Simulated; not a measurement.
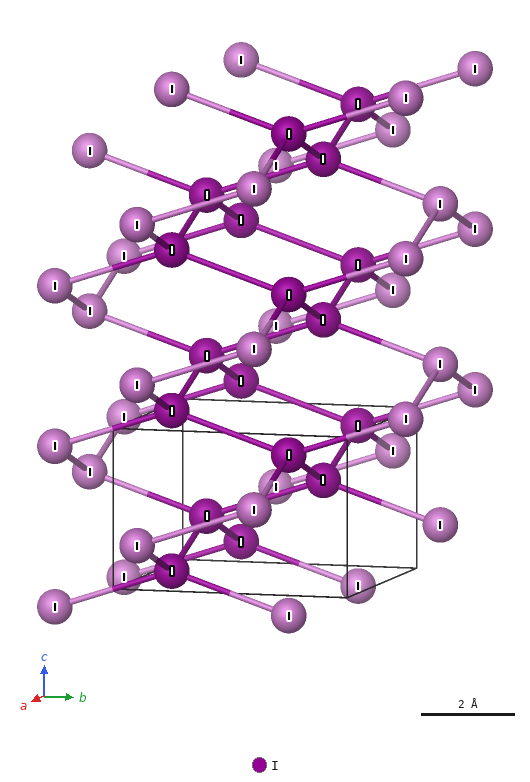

The structure as given in the input (ball-and-stick view of the cell 2 times as large as that of the calculation, set on its symmetry axes, repeated 1 × 1 × 3, seen slightly off an axis; neighbours outside the cell are drawn fainter). An atom can appear more than once, as a periodic image.

# Run report: I, geometry relaxation (part 1 of 2)

I (2 atoms in the cell), computed with DFT, PBE, PAW with the program's default frozen-core files, scalar-relativistic, no spin polarisation.

Its volume is 0.55 times that of the source entry. It belongs to a series of runs on one base structure; here: shape and atoms relaxed at 0.55 of the volume.

**Input**
```yaml
crystal:
  lattice:
    - [-2.6237262615, 2.6237262615, 1.7405986483]
    - [2.6237262615, -2.6237262615, 1.7405986483]
    - [2.6237262615, 2.6237262615, -1.7405986483]
  atoms:
    - { symbol: I, position: [-0.375, -0.125, -0.25] }
    - { symbol: I, position: [0.375, 0.125, 0.25] }
kpoints:
  mp_grid: { grid: [12, 12, 12] }
scf:
  occupations: { method: fermi_dirac, width: 0.1 }
hamiltonian:
  xc: pbe
  pseudopotentials: { kind: paw }
output:
  forces: true
  stress: true
relax:
  f_tol: 0.005
  max_steps: 30
  cell: { stress_tol: 0.43, fix: [volume] }
```

Launched with:
```bash
dft run input.yaml --threads 1 --pin off --max-ram 2048MiB --backend cpu --events-out ev --progress --plain --runs-dir out
```

**What the program printed**
```
Engine: dft, aarch64-unknown-linux-gnu
Pseudopotentials: kind: paw
Pseudopotential: I, paw, valence charge 17, recommended cutoff 420 eV (normal), I.paw
Functional definition: PBE
  parameter kappa = 0.804
  parameter beta = 0.06672455060314922
  exchange = pbe_x(kappa = kappa, mu = beta*pi^2/3)
  correlation = pbe_c(beta = beta)
Crystal: 2 atoms, lattice volume = 47.929 Å³
Basis set: ecut = 420 eV, 941 PW (Γ), exchange–correlation on 60×60×60 points (8 copies of the dense FFT grid, shifted against one another)
Bands: 21, of which v1, the nominal top of the filled ones, is band 17 counted from 1 (16 counted from 0)
Symmetry: 16 space group operations
Space group: I41/amd (ITA 141), of the structure as read, at distance tolerance 3.6e-5 Å
k-points: 163 of 1728
Non-local potential: I, projectors of the file, l = 0: 2, l = 1: 2, l = 2: 2, l = 3: 2
PAW form: soft (Blöchl's): semilocal exchange-correlation on the pseudo side does not see the compensation charge
PAW one-centre angular grid: I, 590 points (default); XC on 64 Gauss nodes
Initial density: superposition of atomic densities (neutral atoms: chi_scale 0, normalization atom), corrected by the library's trained network
Initial wavefunctions: pseudopotential atomic-orbital guess
Functional: x = pbe(κ = 0.804, μ = 0.2195149727645171), c = pbe(β = 0.06672455060314922)
SCF iter   1: F=—  HF=-15021.978949 eV  |F-HF|=—  |Δ(HF+E_count)|=         —  Δρ=3.04e-3  dr2=3.53e-3  ethr=1.77e-3  ⟨swp⟩=6.6  Hψ=18275  notcnv=0
preconditioner: auto → Kerker (q_TF=auto, 2.577 Å⁻¹)  [metal: Δε(μ)=0.014 eV  Ē_g=11.824 eV  σ=0.100 eV  W_gap=0.03  n_scr=16 (ndim 8)  ℏωp=20.1 eV  f_vac=0.000  D(μ)=1.73/eV (n_scr^D=16)]
SCF iter   2: F=—  HF=-15021.979236 eV  |F-HF|=—  |Δ(HF+E_count)|=   2.87e-4  Δρ=2.03e-3  dr2=2.07e-3  ethr=1.04e-5  ⟨swp⟩=2.0  Hψ=6594  notcnv=0
SCF iter   3: F=—  HF=-15021.979632 eV  |F-HF|=—  |Δ(HF+E_count)|=   3.96e-4  Δρ=6.88e-4  dr2=1.89e-4  ethr=6.09e-6  ⟨swp⟩=3.0  Hψ=6267  notcnv=0
SCF iter   4: F=—  HF=-15021.979570 eV  |F-HF|=—  |Δ(HF+E_count)|=   6.27e-5  Δρ=3.27e-4  dr2=3.20e-5  ethr=5.55e-7  ⟨swp⟩=2.9  Hψ=6340  notcnv=0
SCF iter   5: F=—  HF=-15021.979549 eV  |F-HF|=—  |Δ(HF+E_count)|=   2.03e-5  Δρ=4.66e-5  dr2=1.19e-6  ethr=9.41e-8  ⟨swp⟩=2.0  Hψ=6203  notcnv=0
SCF iter   6: F=-15021.979549 eV  HF=-15021.979549 eV  |F-HF|=2.19e-9  |Δ(HF+E_count)|=   1.93e-7  Δρ=1.02e-5  dr2=2.53e-8  ethr=2.94e-10  ⟨swp⟩=3.7  Hψ=14639  notcnv=0
SCF 1 converged in 6 iterations: F = -15021.979549 eV  dr2 = 2.53e-8
  greatest PAW one-centre occupation: 0.999 electrons in one spin orbital (limit 2), on the I atom at site 1 (counted from 0), in its partial waves of l = 2
relax step   1: F+E_penalty+E_count = -15021.97954899 eV  Δ(F+E_penalty+E_count) = +0.000e0 eV  max|allowed force component| = 1.388e-17 eV/Å  Δτ_max = 0.0000 Å  P = +44.154 GPa  Ω = 47.929 Å³  fix = [volume]  reactions: volume +44.154 GPa  (6 SCF iters, dr2 threshold 1.00e-7 eV, accepted)
Basis set: ecut = 420 eV, 933 PW (Γ), exchange–correlation on 60×60×60 points (8 copies of the dense FFT grid, shifted against one another)
Initial density: handed on by an earlier stage of this run
Initial wavefunctions: those handed on with the density
iter 1 solved again at ethr=3.05e-6 eV; its pass at ethr=3.10e-3 eV (dr2=1.04e-3 eV) is discarded
SCF iter   1: F=—  HF=-15022.317416 eV  |F-HF|=—  |Δ(HF+E_count)|=         —  Δρ=1.70e-3  dr2=1.12e-3  ethr=3.05e-6  ⟨swp⟩=2.3  Hψ=24643  notcnv=0
preconditioner: auto → Kerker (q_TF=auto, 2.577 Å⁻¹)  [metal: Δε(μ)=0.017 eV  Ē_g=11.744 eV  σ=0.100 eV  W_gap=0.04  n_scr=16 (ndim 8)  ℏωp=20.1 eV  f_vac=0.000  D(μ)=1.70/eV (n_scr^D=16)]
SCF iter   2: F=—  HF=-15022.317357 eV  |F-HF|=—  |Δ(HF+E_count)|=   5.88e-5  Δρ=1.09e-3  dr2=4.78e-4  ethr=3.05e-6  ⟨swp⟩=1.0  Hψ=3423  notcnv=0
SCF iter   3: F=—  HF=-15022.317332 eV  |F-HF|=—  |Δ(HF+E_count)|=   2.49e-5  Δρ=1.45e-4  dr2=7.86e-6  ethr=1.41e-6  ⟨swp⟩=2.0  Hψ=4388  notcnv=0
SCF iter   4: F=—  HF=-15022.317339 eV  |F-HF|=—  |Δ(HF+E_count)|=   6.25e-6  Δρ=5.99e-5  dr2=1.16e-6  ethr=2.31e-8  ⟨swp⟩=2.3  Hψ=4780  notcnv=0
SCF iter   5: F=-15022.317340 eV  HF=-15022.317340 eV  |F-HF|=1.24e-8  |Δ(HF+E_count)|=   7.85e-7  Δρ=7.98e-6  dr2=3.73e-8  ethr=5.88e-10  ⟨swp⟩=5.0  Hψ=11257  notcnv=0
SCF 2 converged in 5 iterations: F = -15022.317340 eV  dr2 = 3.73e-8
relax step   2: F+E_penalty+E_count = -15022.31733953 eV  Δ(F+E_penalty+E_count) = -3.378e-1 eV  max|allowed force component| = 1.735e-18 eV/Å  Δτ_max = 0.0000 Å  P = +41.020 GPa  Ω = 47.929 Å³  energy of the carried Pulay correction = -6.373e-5 eV  fix = [volume]  reactions: volume +41.020 GPa  (5 SCF iters, dr2 threshold 2.00e-7 eV, accepted)
iter 1 solved again at ethr=2.88e-5 eV; its pass at ethr=3.10e-3 eV (dr2=9.80e-3 eV) is discarded
SCF iter   1: F=—  HF=-15022.429645 eV  |F-HF|=—  |Δ(HF+E_count)|=         —  Δρ=4.49e-3  dr2=7.91e-3  ethr=2.88e-5  ⟨swp⟩=2.0  Hψ=23472  notcnv=0
preconditioner: auto → Kerker (q_TF=auto, 2.577 Å⁻¹)  [metal: Δε(μ)=0.019 eV  Ē_g=11.693 eV  σ=0.100 eV  W_gap=0.05  n_scr=16 (ndim 8)  ℏωp=20.1 eV  f_vac=0.000  D(μ)=1.84/eV (n_scr^D=16)]
SCF iter   2: F=—  HF=-15022.428193 eV  |F-HF|=—  |Δ(HF+E_count)|=   1.45e-3  Δρ=2.68e-3  dr2=3.01e-3  ethr=2.33e-5  ⟨swp⟩=1.0  Hψ=3423  notcnv=0
SCF iter   3: F=—  HF=-15022.427363 eV  |F-HF|=—  |Δ(HF+E_count)|=   8.30e-4  Δρ=3.02e-4  dr2=2.83e-5  ethr=8.86e-6  ⟨swp⟩=2.0  Hψ=4563  notcnv=0
SCF iter   4: F=—  HF=-15022.427384 eV  |F-HF|=—  |Δ(HF+E_count)|=   2.12e-5  Δρ=8.53e-5  dr2=4.40e-6  ethr=8.32e-8  ⟨swp⟩=2.2  Hψ=5045  notcnv=0
SCF iter   5: F=-15022.427385 eV  HF=-15022.427385 eV  |F-HF|=2.09e-8  |Δ(HF+E_count)|=   8.59e-7  Δρ=1.79e-5  dr2=1.88e-7  ethr=5.88e-10  ⟨swp⟩=3.7  Hψ=14581  notcnv=0
SCF 3 converged in 5 iterations: F = -15022.427385 eV  dr2 = 1.88e-7
relax step   3: F+E_penalty+E_count = -15022.42738506 eV  Δ(F+E_penalty+E_count) = -1.100e-1 eV  max|allowed force component| = 1.735e-18 eV/Å  Δτ_max = 0.0000 Å  P = +39.384 GPa  Ω = 47.929 Å³  energy of the carried Pulay correction = -1.154e-4 eV  fix = [volume]  reactions: volume +39.384 GPa  (5 SCF iters, dr2 threshold 2.00e-7 eV, accepted)
Basis set: ecut = 420 eV, 909 PW (Γ), exchange–correlation on 60×60×60 points (8 copies of the dense FFT grid, shifted against one another)
iter 1 solved again at ethr=7.06e-5 eV; its pass at ethr=3.10e-3 eV (dr2=2.40e-2 eV) is discarded
SCF iter   1: F=—  HF=-15022.532631 eV  |F-HF|=—  |Δ(HF+E_count)|=         —  Δρ=7.54e-3  dr2=2.32e-2  ethr=7.06e-5  ⟨swp⟩=1.2  Hψ=23175  notcnv=0
preconditioner: auto → Kerker (q_TF=auto, 2.577 Å⁻¹)  [metal: Δε(μ)=0.002 eV  Ē_g=11.714 eV  σ=0.100 eV  W_gap=0.00  n_scr=16 (ndim 8)  ℏωp=20.1 eV  f_vac=0.000  D(μ)=1.51/eV (n_scr^D=16)]
SCF iter   2: F=—  HF=-15022.527747 eV  |F-HF|=—  |Δ(HF+E_count)|=   4.88e-3  Δρ=4.51e-3  dr2=8.96e-3  ethr=6.82e-5  ⟨swp⟩=1.0  Hψ=3423  notcnv=0
SCF iter   3: F=—  HF=-15022.524640 eV  |F-HF|=—  |Δ(HF+E_count)|=   3.11e-3  Δρ=4.56e-4  dr2=7.15e-5  ethr=2.63e-5  ⟨swp⟩=2.0  Hψ=4523  notcnv=0
SCF iter   4: F=—  HF=-15022.524692 eV  |F-HF|=—  |Δ(HF+E_count)|=   5.17e-5  Δρ=1.33e-4  dr2=1.16e-5  ethr=2.10e-7  ⟨swp⟩=2.5  Hψ=5513  notcnv=0
SCF iter   5: F=—  HF=-15022.524693 eV  |F-HF|=—  |Δ(HF+E_count)|=   1.56e-6  Δρ=3.29e-5  dr2=6.01e-7  ethr=3.41e-8  ⟨swp⟩=2.2  Hψ=4241  notcnv=0
SCF iter   6: F=-15022.524694 eV  HF=-15022.524694 eV  |F-HF|=1.38e-8  |Δ(HF+E_count)|=   2.94e-7  Δρ=7.51e-6  dr2=1.90e-8  ethr=5.88e-10  ⟨swp⟩=4.9  Hψ=12814  notcnv=0
SCF 4 converged in 6 iterations: F = -15022.524694 eV  dr2 = 1.90e-8
relax step   4: F+E_penalty+E_count = -15022.52469362 eV  Δ(F+E_penalty+E_count) = -9.731e-2 eV  max|allowed force component| = 1.735e-18 eV/Å  Δτ_max = 0.0000 Å  P = +38.229 GPa  Ω = 47.929 Å³  energy of the carried Pulay correction = -1.709e-4 eV  fix = [volume]  reactions: volume +38.229 GPa  (6 SCF iters, dr2 threshold 2.00e-7 eV, accepted)
iter 1 solved again at ethr=4.38e-5 eV; its pass at ethr=3.10e-3 eV (dr2=1.49e-2 eV) is discarded
SCF iter   1: F=—  HF=-15022.581980 eV  |F-HF|=—  |Δ(HF+E_count)|=         —  Δρ=5.72e-3  dr2=1.45e-2  ethr=4.38e-5  ⟨swp⟩=1.7  Hψ=24230  notcnv=0
preconditioner: auto → Kerker (q_TF=auto, 2.577 Å⁻¹)  [metal: Δε(μ)=0.029 eV  Ē_g=11.804 eV  σ=0.100 eV  W_gap=0.07  n_scr=16 (ndim 8)  ℏωp=20.1 eV  f_vac=0.000  D(μ)=1.49/eV (n_scr^D=8)]
SCF iter   2: F=—  HF=-15022.578628 eV  |F-HF|=—  |Δ(HF+E_count)|=   3.35e-3  Δρ=3.45e-3  dr2=5.72e-3  ethr=4.28e-5  ⟨swp⟩=1.0  Hψ=3424  notcnv=0
SCF iter   3: F=—  HF=-15022.576520 eV  |F-HF|=—  |Δ(HF+E_count)|=   2.11e-3  Δρ=3.76e-4  dr2=4.58e-5  ethr=1.68e-5  ⟨swp⟩=2.0  Hψ=4524  notcnv=0
SCF iter   4: F=—  HF=-15022.576550 eV  |F-HF|=—  |Δ(HF+E_count)|=   2.97e-5  Δρ=1.10e-4  dr2=6.52e-6  ethr=1.35e-7  ⟨swp⟩=2.4  Hψ=5502  notcnv=0
SCF iter   5: F=—  HF=-15022.576551 eV  |F-HF|=—  |Δ(HF+E_count)|=   1.59e-6  Δρ=2.85e-5  dr2=4.09e-7  ethr=1.92e-8  ⟨swp⟩=2.2  Hψ=4321  notcnv=0
SCF iter   6: F=-15022.576552 eV  HF=-15022.576552 eV  |F-HF|=1.02e-8  |Δ(HF+E_count)|=   1.91e-7  Δρ=5.99e-6  dr2=1.91e-8  ethr=5.88e-10  ⟨swp⟩=4.6  Hψ=11534  notcnv=0
SCF 5 converged in 6 iterations: F = -15022.576552 eV  dr2 = 1.91e-8
relax step   5: F+E_penalty+E_count = -15022.57655159 eV  Δ(F+E_penalty+E_count) = -5.186e-2 eV  max|allowed force component| = 2.602e-18 eV/Å  Δτ_max = 0.0000 Å  P = +39.122 GPa  Ω = 47.929 Å³  energy of the carried Pulay correction = -2.316e-4 eV  fix = [volume]  reactions: volume +39.122 GPa  (6 SCF iters, dr2 threshold 2.00e-7 eV, accepted)
iter 1 solved again at ethr=1.02e-6 eV; its pass at ethr=3.10e-3 eV (dr2=3.46e-4 eV) is discarded
SCF iter   1: F=—  HF=-15022.577884 eV  |F-HF|=—  |Δ(HF+E_count)|=         —  Δρ=8.13e-4  dr2=3.11e-4  ethr=1.02e-6  ⟨swp⟩=2.5  Hψ=22405  notcnv=0
preconditioner: auto → Kerker (q_TF=auto, 2.577 Å⁻¹)  [metal: Δε(μ)=0.003 eV  Ē_g=11.788 eV  σ=0.100 eV  W_gap=0.01  n_scr=16 (ndim 8)  ℏωp=20.1 eV  f_vac=0.000  D(μ)=1.52/eV (n_scr^D=8)]
SCF iter   2: F=—  HF=-15022.577811 eV  |F-HF|=—  |Δ(HF+E_count)|=   7.36e-5  Δρ=4.97e-4  dr2=1.26e-4  ethr=9.15e-7  ⟨swp⟩=1.0  Hψ=3423  notcnv=0
SCF iter   3: F=—  HF=-15022.577756 eV  |F-HF|=—  |Δ(HF+E_count)|=   5.43e-5  Δρ=6.21e-5  dr2=1.11e-6  ethr=3.71e-7  ⟨swp⟩=2.0  Hψ=4535  notcnv=0
SCF iter   4: F=-15022.577757 eV  HF=-15022.577757 eV  |F-HF|=1.06e-8  |Δ(HF+E_count)|=   9.15e-7  Δρ=1.79e-5  dr2=1.72e-7  ethr=5.88e-10  ⟨swp⟩=4.8  Hψ=12830  notcnv=0
SCF 6 converged in 4 iterations: F = -15022.577757 eV  dr2 = 1.72e-7
relax step   6: F+E_penalty+E_count = -15022.57775716 eV  Δ(F+E_penalty+E_count) = -1.206e-3 eV  max|allowed force component| = 1.735e-18 eV/Å  Δτ_max = 0.0000 Å  P = +38.821 GPa  Ω = 47.929 Å³  energy of the carried Pulay correction = -2.224e-4 eV  fix = [volume]  reactions: volume +38.821 GPa  (4 SCF iters, dr2 threshold 2.00e-7 eV, accepted)
Initial wavefunctions: pseudopotential atomic-orbital guess (no wavefunctions were taken with the density)
iter 1 solved again at ethr=3.60e-7 eV; its pass at ethr=3.10e-3 eV (dr2=1.22e-4 eV) is discarded
```

A run of the calculation behind this (2 atoms in its input) took 47 s on one thread of Arm Neoverse V1, with a peak memory of 0.42 GiB. The host was shared, so the time is rough. The program was a development build.
